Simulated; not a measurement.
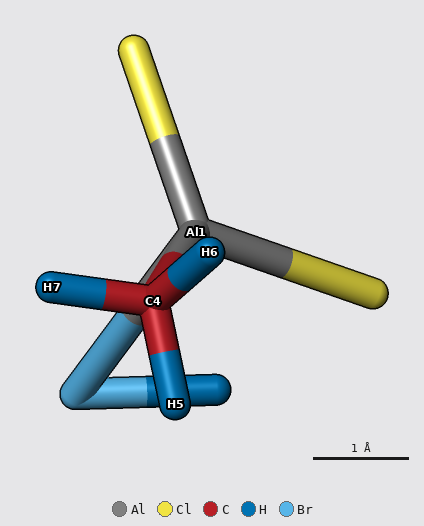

The structure as given in the input (stick view, seen at an oblique angle; atoms are numbered from 1 in the order of the input). Sticks mark near contacts. Bond lengths as drawn: Al–Br 2.74 Å, Al–C 1.94 Å, Al–Cl 2.12 to 2.19 Å, Br–H 1.48 Å and C–H 1.11 Å.

**Nudged elastic band, with input and output: CH$_{4}$AlBrCl$_{2}$**

System: CH$_{4}$AlBrCl$_{2}$.
Method: RKS PBE-D4/def2-SVP.

It belongs to a series of runs on one base structure; here: band between the two ends. Figures and captions count atoms from 1; the log counts them from 0 in places.

### Input
```yaml
crystal:
  periodic: [false, false, false]
  atoms:
    - { symbol: Al, position_ang: [0.027378, -0.028049, 0.091967] }
    - { symbol: Cl, position_ang: [-0.015091, 0.272883, 2.260259] }
    - { symbol: Cl, position_ang: [1.852875, 0.582235, -0.798963] }
    - { symbol: C, position_ang: [-1.657017, -0.071441, -0.873864] }
    - { symbol: H, position_ang: [-2.433086, -0.636616, -0.318884] }
    - { symbol: H, position_ang: [-2.033641, 0.963014, -1.025131] }
    - { symbol: H, position_ang: [-1.532766, -0.532145, -1.87536] }
    - { symbol: Br, position_ang: [0.476944, -2.671415, 0.652431] }
    - { symbol: H, position_ang: [0.352505, -1.809966, 1.853647] }
basis:
  gaussian: { orbitals: def2-SVP }
hamiltonian:
  xc: pbe
  dispersion: d4
neb:
  order_check: false
  images: 7
  f_tol: 0.03
  max_iterations: 60
  final_atoms:
    - { symbol: Al, position_ang: [0.11624491, -0.46313414, -0.17563877] }
    - { symbol: Cl, position_ang: [-0.07264856, 0.04247015, 2.30822716] }
    - { symbol: Cl, position_ang: [1.84572399, 0.61404287, -0.76680188] }
    - { symbol: C, position_ang: [-1.6536013, -0.10019949, -0.89131376] }
    - { symbol: H, position_ang: [-2.43974104, -0.66048614, -0.34721708] }
    - { symbol: H, position_ang: [-1.89120681, 0.98140281, -0.83748436] }
    - { symbol: H, position_ang: [-1.69968506, -0.40002688, -1.95841346] }
    - { symbol: Br, position_ang: [0.5886945, -2.67388166, 0.50680915] }
    - { symbol: H, position_ang: [0.24432038, -1.27168754, 2.12793501] }
  initial_path:
    images:
      - { positions_ang: [[0.027378, -0.028049, 0.091967], [-0.015091, 0.272883, 2.260259], [1.852875, 0.582235, -0.798963], [-1.657017, -0.071441, -0.873864], [-2.433086, -0.636616, -0.318884], [-2.033641, 0.963014, -1.025131], [-1.532766, -0.532145, -1.87536], [0.476944, -2.671415, 0.652431], [0.352505, -1.809966, 1.853647]] }
      - { positions_ang: [[0.01835011, -0.01834236, 0.0695315], [-0.01096446, 0.20107572, 2.34071493], [1.86907826, 0.45164843, -0.87920636], [-1.67232813, -0.05693658, -0.89948301], [-2.38957689, -0.71671826, -0.4277103], [-2.10986315, 0.93504059, -0.93386422], [-1.53004841, -0.38611455, -1.92322894], [0.51123115, -2.62692171, 0.69680699], [0.35222252, -1.71423128, 1.92254141]] }
      - { positions_ang: [[0.00932222, -0.00863572, 0.047096], [-0.00683793, 0.12926844, 2.42117085], [1.88528153, 0.32106186, -0.95944972], [-1.68763925, -0.04243215, -0.92510202], [-2.34606777, -0.79682052, -0.5365366], [-2.18608531, 0.90706718, -0.84259745], [-1.52733083, -0.2400841, -1.97109787], [0.54551831, -2.58242843, 0.74118298], [0.35194003, -1.61849655, 1.99143582]] }
      - { positions_ang: [[0.00029433, 0.00107092, 0.0246605], [-0.00271139, 0.05746116, 2.50162678], [1.90148479, 0.19047529, -1.03969308], [-1.70295038, -0.02792773, -0.95072102], [-2.30255866, -0.87692278, -0.64536289], [-2.26230746, 0.87909377, -0.75133067], [-1.52461324, -0.09405365, -2.01896681], [0.57980546, -2.53793514, 0.78555897], [0.35165755, -1.52276183, 2.06033023]] }
      - { positions_ang: [[-0.00873356, 0.01077756, 0.002225], [0.00141514, -0.01434612, 2.58208271], [1.91768806, 0.05988871, -1.11993644], [-1.71826151, -0.01342331, -0.97634003], [-2.25904954, -0.95702505, -0.75418919], [-2.33852962, 0.85112037, -0.66006389], [-1.52189565, 0.0519768, -2.06683574], [0.61409262, -2.49344186, 0.82993496], [0.35137507, -1.4270271, 2.12922464]] }
      - { positions_ang: [[0.02251106, -0.10770037, -0.04224095], [-0.01710078, -0.00014205, 2.51361882], [1.89969704, 0.19842725, -1.0316528], [-1.70209646, -0.03511736, -0.95508346], [-2.30422242, -0.88289032, -0.65244617], [-2.22669892, 0.88369098, -0.70441901], [-1.566343, -0.06102412, -2.03973017], [0.60774309, -2.53855181, 0.74915351], [0.32461139, -1.38819221, 2.12890223]] }
      - { positions_ang: [[0.05375567, -0.22617829, -0.08670689], [-0.03561671, 0.01406202, 2.44515493], [1.88170602, 0.33696579, -0.94336916], [-1.68593141, -0.0568114, -0.9338269], [-2.34939529, -0.80875559, -0.55070314], [-2.11486821, 0.91626159, -0.74877413], [-1.61079036, -0.17402504, -2.0126246], [0.60139356, -2.58366176, 0.66837205], [0.29784772, -1.34935732, 2.12857982]] }
      - { positions_ang: [[0.08500029, -0.34465621, -0.13117283], [-0.05413264, 0.02826609, 2.37669104], [1.863715, 0.47550433, -0.85508552], [-1.66976635, -0.07850545, -0.91257033], [-2.39456817, -0.73462086, -0.44896011], [-2.00303751, 0.9488322, -0.79312924], [-1.65523771, -0.28702596, -1.98551903], [0.59504403, -2.62877171, 0.5875906], [0.27108405, -1.31052243, 2.12825742]] }
      - { positions_ang: [[0.11624491, -0.46313414, -0.17563877], [-0.07264856, 0.04247015, 2.30822716], [1.84572399, 0.61404287, -0.76680188], [-1.6536013, -0.10019949, -0.89131376], [-2.43974104, -0.66048614, -0.34721708], [-1.89120681, 0.98140281, -0.83748436], [-1.69968506, -0.40002688, -1.95841346], [0.5886945, -2.67388166, 0.50680915], [0.24432038, -1.27168754, 2.12793501]] }
```

Run on 4 threads of Arm Neoverse V1, 24 GiB of memory available, shared host.

Command:
```bash
dft run input.yaml --threads 4 --pin off --max-ram 5120MiB --backend cpu --events-out ev --progress --plain --runs-dir out
```

### Output
```
Engine: dft, aarch64-unknown-linux-gnu
Functional definition: PBE
  parameter kappa = 0.804
  parameter beta = 0.06672455060314922
  exchange = pbe_x(kappa = kappa, mu = beta*pi^2/3)
  correlation = pbe_c(beta = beta)
1318 factors; their error is unknown
mean field evaluation 1: about -102741.8070 eV, gradient 5.7e1 eV
mean field evaluation 2: about -102726.1101 eV, gradient 8.4e1 eV
mean field evaluation 4: about -102749.8936 eV, gradient 5.8e0 eV
mean field evaluation 8: about -102749.8766 eV, gradient 1.5e-1 eV
mean field evaluation 16: about -102749.8767 eV, gradient 3.4e-5 eV
mean field -102749.87665311 eV, -3775.9883206339 hartree, gradient 3.4e-5 eV, S^2 0.000000; 0 other end points of the search recorded, 0 dependent functions left out
the calculation of the forces begins
reference -102749.87669027 eV, -3775.9883219994 hartree; 46, 46 occupied and 74, 74 virtual orbitals, 1318 factors
1318 factors; their error is unknown
mean field evaluation 32: about -102749.8954 eV, gradient 9.2e-5 eV
mean field -102749.89544089 eV, -3775.9890110721 hartree, gradient 2.6e-5 eV, S^2 0.000000; 0 other end points of the search recorded, 0 dependent functions left out
[... from here on the field's lines of each further geometry are left out, up to the last ...]
NEB iter   1: max|band force component| = 1.897e0 eV/Å  barrier→ = 0.8794 eV  barrier← = 0.8984 eV  Δτ_max = 0.2000 Å  (240 SCF iters)
NEB iter   2: max|band force component| = 5.782e-1 eV/Å  barrier→ = 0.2320 eV  barrier← = 0.2510 eV  Δτ_max = 0.2000 Å  (202 SCF iters)
NEB iter   3: max|band force component| = 7.023e-1 eV/Å  barrier→ = 0.1015 eV  barrier← = 0.1205 eV  Δτ_max = 0.0984 Å  (191 SCF iters)
NEB iter   4: max|band force component| = 2.049e-1 eV/Å  barrier→ = 0.0465 eV  barrier← = 0.0655 eV  CI = image 4  Δτ_max = 0.0833 Å  (183 SCF iters)
NEB iter   5: max|band force component| = 1.501e-1 eV/Å  barrier→ = 0.0354 eV  barrier← = 0.0543 eV  CI = image 4  Δτ_max = 0.0933 Å  (185 SCF iters)
NEB iter   6: max|band force component| = 6.729e-2 eV/Å  barrier→ = 0.0310 eV  barrier← = 0.0500 eV  CI = image 4  Δτ_max = 0.0989 Å  (185 SCF iters)
NEB iter   7: max|band force component| = 9.732e-2 eV/Å  barrier→ = 0.0289 eV  barrier← = 0.0479 eV  CI = image 4  Δτ_max = 0.0495 Å  (185 SCF iters)
NEB iter   8: max|band force component| = 1.159e-1 eV/Å  barrier→ = 0.0290 eV  barrier← = 0.0480 eV  CI = image 4  Δτ_max = 0.0248 Å  (184 SCF iters)
NEB iter   9: max|band force component| = 5.760e-2 eV/Å  barrier→ = 0.0287 eV  barrier← = 0.0477 eV  CI = image 4  Δτ_max = 0.0495 Å  (186 SCF iters)
NEB iter  10: max|band force component| = 8.017e-2 eV/Å  barrier→ = 0.0287 eV  barrier← = 0.0477 eV  CI = image 4  Δτ_max = 0.0248 Å  (186 SCF iters)
NEB iter  11: max|band force component| = 3.036e-2 eV/Å  barrier→ = 0.0286 eV  barrier← = 0.0476 eV  CI = image 4  Δτ_max = 0.0343 Å  (188 SCF iters)
NEB iter  12: max|band force component| = 3.280e-2 eV/Å  barrier→ = 0.0285 eV  barrier← = 0.0475 eV  CI = image 4  Δτ_max = 0.0059 Å  (188 SCF iters)
the calculation of the forces begins
reference -102749.89155388 eV, -3775.9888682270 hartree; 46, 46 occupied and 74, 74 virtual orbitals, 1318 factors
1318 factors; their error is unknown
mean field evaluation 864: about -102749.9477 eV, gradient 7.2e-2 eV
mean field -102749.84428454 eV, -3775.9871311110 hartree, gradient 1.9e-5 eV, S^2 0.000000; 1 other end points of the search recorded, 0 dependent functions left out
the calculation of the forces begins
reference -102749.84432135 eV, -3775.9871324636 hartree; 46, 46 occupied and 74, 74 virtual orbitals, 1318 factors
NEB iter  13: max|band force component| = 2.512e-2 eV/Å  barrier→ = 0.0285 eV  barrier← = 0.0475 eV  CI = image 4  Δτ_max = 0.0000 Å  (334 SCF iters)
```

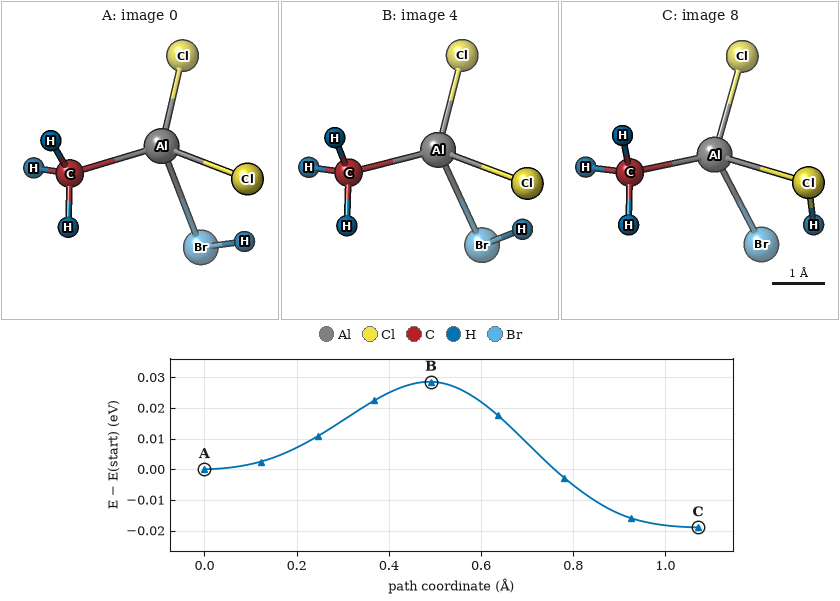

Images of the last band (counted from 0; ball-and-stick, seen at a tilt) above the energy along the path; the line is a cubic interpolation that uses the forces. The highest image is number 4, 0.029 eV above the start and 0.048 eV above the end (the climbing image); the end lies 0.019 eV below the start. The path is 1.07 Å long. The band converged in 13 iterations.

```
Total energy: -102750.12010655 eV, -3775.9972673827 hartree
Atom 0 at     0.066132    -0.235760    -0.000874 Å, force     0.000410    -0.000901    -0.000769 eV/Å
Atom 1 at    -0.026583     0.061785     2.280910 Å, force    -0.000015    -0.001671    -0.000042 eV/Å
Atom 2 at     1.863225     0.598566    -0.753880 Å, force    -0.000185    -0.000133     0.000113 eV/Å
Atom 3 at    -1.657344    -0.081322    -0.880593 Å, force    -0.002934    -0.001069     0.002745 eV/Å
Atom 4 at    -2.445087    -0.641823    -0.338070 Å, force     0.001898     0.000868    -0.001017 eV/Å
Atom 5 at    -1.968890     0.982328    -0.940587 Å, force     0.000515     0.000608    -0.000844 eV/Å
Atom 6 at    -1.602497    -0.474997    -1.916501 Å, force     0.000569    -0.000273    -0.000315 eV/Å
Atom 7 at     0.518608    -2.633351     0.652302 Å, force    -0.000048     0.000522    -0.001103 eV/Å
Atom 8 at     0.290538    -1.506928     1.863397 Å, force    -0.000210     0.002047     0.001232 eV/Å
Dipole moment:    -0.319054    -0.184298     0.070891 e Å
this run last wrote the band of iteration 13 to [file]
```

### The last band as extended XYZ (Å, eV, eV/Å)
```
9
Properties=species:S:1:pos:R:3:forces:R:3 image=0 energy=-102750.14859
Al    0.0274   -0.0280    0.0920    0.0027   0.0098   0.0060
Cl   -0.0151    0.2729    2.2603    0.0004  -0.0102  -0.0097
Cl    1.8529    0.5822   -0.7990    0.0021  -0.0010  -0.0015
C    -1.6570   -0.0714   -0.8739   -0.0209   0.0125  -0.0083
H    -2.4331   -0.6366   -0.3189    0.0090   0.0034  -0.0055
H    -2.0336    0.9630   -1.0251    0.0081  -0.0187   0.0031
H    -1.5328   -0.5321   -1.8754   -0.0005   0.0011   0.0087
Br    0.4769   -2.6714    0.6524   -0.0016   0.0057   0.0033
H     0.3525   -1.8100    1.8536    0.0009  -0.0026   0.0040
9
Properties=species:S:1:pos:R:3:forces:R:3 image=1 energy=-102750.14609
Al    0.0343   -0.0721    0.0735    0.0066   0.0164   0.0139
Cl   -0.0249    0.2334    2.2548    0.0013   0.0190  -0.0001
Cl    1.8603    0.5689   -0.7933   -0.0005  -0.0020  -0.0041
C    -1.6582   -0.0760   -0.8771   -0.0170   0.0158  -0.0053
H    -2.4334   -0.6520   -0.3330    0.0043  -0.0031   0.0018
H    -2.0236    0.9679   -0.9823   -0.0043  -0.0090  -0.0052
H    -1.5544   -0.4989   -1.8968    0.0100  -0.0056   0.0000
Br    0.4944   -2.6660    0.6753   -0.0042  -0.0018  -0.0042
H     0.3436   -1.7368    1.8451    0.0039  -0.0297   0.0033
9
Properties=species:S:1:pos:R:3:forces:R:3 image=2 energy=-102750.13782
Al    0.0439   -0.1255    0.0534   -0.0039   0.0402   0.0210
Cl   -0.0318    0.1757    2.2583   -0.0020   0.0385  -0.0052
Cl    1.8630    0.5761   -0.7793    0.0014  -0.0061  -0.0068
C    -1.6583   -0.0797   -0.8786   -0.0040   0.0060  -0.0006
H    -2.4393   -0.6469   -0.3332    0.0035   0.0003  -0.0023
H    -1.9985    0.9744   -0.9620   -0.0142  -0.0073  -0.0092
H    -1.5776   -0.4892   -1.9061    0.0126  -0.0025   0.0059
Br    0.5104   -2.6541    0.6791   -0.0047  -0.0104   0.0014
H     0.3264   -1.6621    1.8346    0.0112  -0.0586  -0.0043
9
Properties=species:S:1:pos:R:3:forces:R:3 image=3 energy=-102750.12616
Al    0.0546   -0.1809    0.0287   -0.0031   0.0386   0.0251
Cl   -0.0316    0.1153    2.2676   -0.0032   0.0304  -0.0138
Cl    1.8634    0.5879   -0.7656   -0.0002  -0.0073  -0.0047
C    -1.6578   -0.0821   -0.8800    0.0014   0.0252   0.0093
H    -2.4434   -0.6431   -0.3353   -0.0015  -0.0067  -0.0030
H    -1.9791    0.9790   -0.9469   -0.0093  -0.0124  -0.0089
H    -1.5930   -0.4798   -1.9132    0.0073  -0.0070  -0.0012
Br    0.5170   -2.6421    0.6717   -0.0038  -0.0009   0.0176
H     0.3081   -1.5857    1.8391    0.0124  -0.0599  -0.0204
9
Properties=species:S:1:pos:R:3:forces:R:3 image=4 energy=-102750.12007
Al    0.0661   -0.2358   -0.0009    0.0004  -0.0009  -0.0008
Cl   -0.0266    0.0618    2.2809    0.0000  -0.0017   0.0000
Cl    1.8632    0.5986   -0.7539   -0.0002  -0.0001   0.0001
C    -1.6573   -0.0813   -0.8806   -0.0029  -0.0011   0.0027
H    -2.4451   -0.6418   -0.3381    0.0019   0.0009  -0.0010
H    -1.9689    0.9823   -0.9406    0.0005   0.0006  -0.0008
H    -1.6025   -0.4750   -1.9165    0.0006  -0.0003  -0.0003
Br    0.5186   -2.6334    0.6523    0.0000   0.0005  -0.0011
H     0.2905   -1.5069    1.8634   -0.0002   0.0020   0.0012
9
Properties=species:S:1:pos:R:3:forces:R:3 image=5 energy=-102750.13099
Al    0.0799   -0.3007   -0.0433    0.0135  -0.0607  -0.0415
Cl   -0.0231    0.0199    2.2986    0.0028  -0.0365   0.0175
Cl    1.8611    0.6094   -0.7455   -0.0044   0.0090   0.0085
C    -1.6576   -0.0810   -0.8809    0.0048   0.0063   0.0057
H    -2.4462   -0.6383   -0.3365   -0.0036   0.0009  -0.0012
H    -1.9550    0.9867   -0.9322    0.0122  -0.0007   0.0061
H    -1.6170   -0.4698   -1.9198   -0.0148   0.0008  -0.0057
Br    0.5232   -2.6344    0.6098    0.0052   0.0017  -0.0382
H     0.2728   -1.4232    1.9159   -0.0157   0.0793   0.0487
9
Properties=species:S:1:pos:R:3:forces:R:3 image=6 energy=-102750.15146
Al    0.0933   -0.3641   -0.0917    0.0146  -0.0559  -0.0412
Cl   -0.0290    0.0089    2.3144   -0.0064  -0.0130   0.0146
Cl    1.8550    0.6207   -0.7412   -0.0041   0.0099   0.0075
C    -1.6575   -0.0854   -0.8827    0.0044   0.0102   0.0014
H    -2.4476   -0.6344   -0.3325   -0.0059  -0.0019   0.0048
H    -1.9341    0.9881   -0.9202    0.0174   0.0010   0.0086
H    -1.6425   -0.4657   -1.9256   -0.0202   0.0018  -0.0122
Br    0.5389   -2.6441    0.5596    0.0124  -0.0118  -0.0458
H     0.2617   -1.3553    1.9861   -0.0122   0.0599   0.0623
9
Properties=species:S:1:pos:R:3:forces:R:3 image=7 energy=-102750.16458
Al    0.1062   -0.4210   -0.1401    0.0049  -0.0213  -0.0182
Cl   -0.0510    0.0175    2.3198   -0.0079  -0.0013   0.0018
Cl    1.8483    0.6279   -0.7425   -0.0033   0.0028   0.0021
C    -1.6561   -0.0918   -0.8872    0.0022  -0.0011  -0.0014
H    -2.4469   -0.6287   -0.3260   -0.0002   0.0011   0.0038
H    -1.9036    0.9893   -0.9012    0.0114   0.0028   0.0065
H    -1.6792   -0.4555   -1.9361   -0.0122   0.0037  -0.0060
Br    0.5670   -2.6612    0.5144    0.0100  -0.0059  -0.0182
H     0.2533   -1.3079    2.0649   -0.0049   0.0192   0.0295
9
Properties=species:S:1:pos:R:3:forces:R:3 image=8 energy=-102750.16757
Al    0.1162   -0.4631   -0.1756   -0.0095   0.0115  -0.0031
Cl   -0.0726    0.0425    2.3082    0.0009  -0.0145   0.0002
Cl    1.8457    0.6140   -0.7668   -0.0025  -0.0034   0.0017
C    -1.6536   -0.1002   -0.8913    0.0123  -0.0023   0.0218
H    -2.4397   -0.6605   -0.3472   -0.0061  -0.0077   0.0088
H    -1.8912    0.9814   -0.8375   -0.0007   0.0234   0.0010
H    -1.6997   -0.4000   -1.9584    0.0019  -0.0105  -0.0261
Br    0.5887   -2.6739    0.5068    0.0102  -0.0227  -0.0036
H     0.2443   -1.2717    2.1279   -0.0063   0.0260  -0.0008
```

### Results in brief

- outcome: converged
- highest image above the start: 0.029 eV
- highest image above the end: 0.048 eV
- wall time: 2.2 min (CPU time 8.4 min)
- peak memory: 0.19 GiB

Whether the highest image is a saddle point, and of what order, was not checked.
